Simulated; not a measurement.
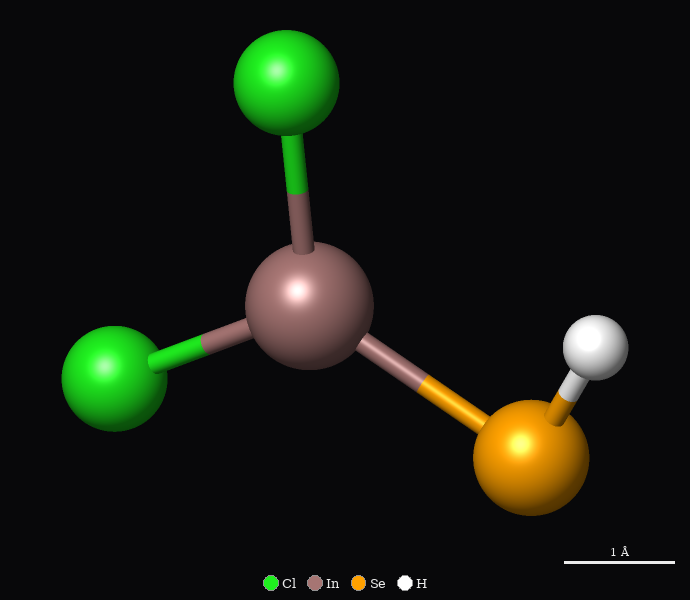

Starting geometry of the run.

Input file:

```yaml
crystal:
  periodic: [false, false, false]
  atoms:
    - {symbol: Cl, position_ang: [-0.830579, -0.890753, 2.058247]}
    - {symbol: In, position_ang: [0.338859, -0.482047, 0.108115]}
    - {symbol: Cl, position_ang: [2.051371, -1.946024, -0.388338]}
    - {symbol: Se, position_ang: [-0.217517, 1.420878, -1.369150]}
    - {symbol: H, position_ang: [-1.292235, 1.824247, -0.450273]}
basis:
  gaussian: {orbitals: def2-SVP}
hamiltonian: {xc: {name: r2SCAN}, dispersion: d3bj}
md: {timestep: 0.5 fs, n_steps: 50, ensemble: nvt_nose_hoover, temperature: 300, initial_velocities: maxwell_boltzmann, seed: 555}
```

Command:

```sh
dft run in.yaml --threads 4 --pin off --events-out ev --progress --plain --max-ram 10444MiB
```

Result (its end):

```
mean field -95573.33338805 eV, -3512.2552200788 hartree, gradient 2.5e-5 eV, S^2 0.000000; 0 other end points of the search recorded, 0 dependent functions left out
the calculation of the forces begins
reference -95573.33340070 eV, -3512.2552205437 hartree; 45, 45 occupied and 54, 54 virtual orbitals, 1110 factors
md step    49: t =    24.50 fs  T =   273.0 K  F+E_penalty+E_count = -95573.37827191 eV  E_kin = 0.105861 eV  conserved = -95573.27255503 eV  (30 SCF iters)
these checks for a lower state are left out or cut short: starts, cluster_reference, orbital_swaps, neighbouring_geometries, increment
1110 factors; their error is unknown
mean field -95573.33262998 eV, -3512.2551922203 hartree, gradient 2.4e-5 eV, S^2 0.000000; 0 other end points of the search recorded, 0 dependent functions left out
the calculation of the forces begins
reference -95573.33264263 eV, -3512.2551926850 hartree; 45, 45 occupied and 54, 54 virtual orbitals, 1110 factors
1110 factors; their error is unknown
mean field -95573.33262998 eV, -3512.2551922203 hartree, gradient 2.4e-5 eV, S^2 0.000000; 1 other end points of the search recorded, 0 dependent functions left out
the calculation of the forces begins
reference -95573.33264263 eV, -3512.2551926850 hartree; 45, 45 occupied and 54, 54 virtual orbitals, 1110 factors
md step    50: t =    25.00 fs  T =   271.1 K  F+E_penalty+E_count = -95573.37751109 eV  E_kin = 0.105108 eV  conserved = -95573.27255659 eV  (29 SCF iters)
Total energy: -95573.37752373 eV, -3512.2568420351 hartree
Atom 0 at    -0.916135    -0.844002     2.114883 Å, force     0.244033    -0.019593    -0.287310 eV/Å
Atom 1 at     0.339443    -0.508514     0.136281 Å, force    -0.124671     0.164310    -0.028314 eV/Å
Atom 2 at     2.113617    -1.918438    -0.497457 Å, force    -0.186203     0.071760     0.152938 eV/Å
Atom 3 at    -0.207938     1.425491    -1.385803 Å, force     0.276189    -0.264682    -0.047810 eV/Å
Atom 4 at    -1.289393     1.863315    -0.508197 Å, force    -0.209347     0.048205     0.210497 eV/Å
Dipole moment:    -0.181767     0.303456    -0.117171 e Å
```

The calculation finished and met its thresholds.

Run time: the run behind this (5 atoms in its input) took 1.9 min on 4 threads of Arm Neoverse V1. The host was shared, and the program was a development build.
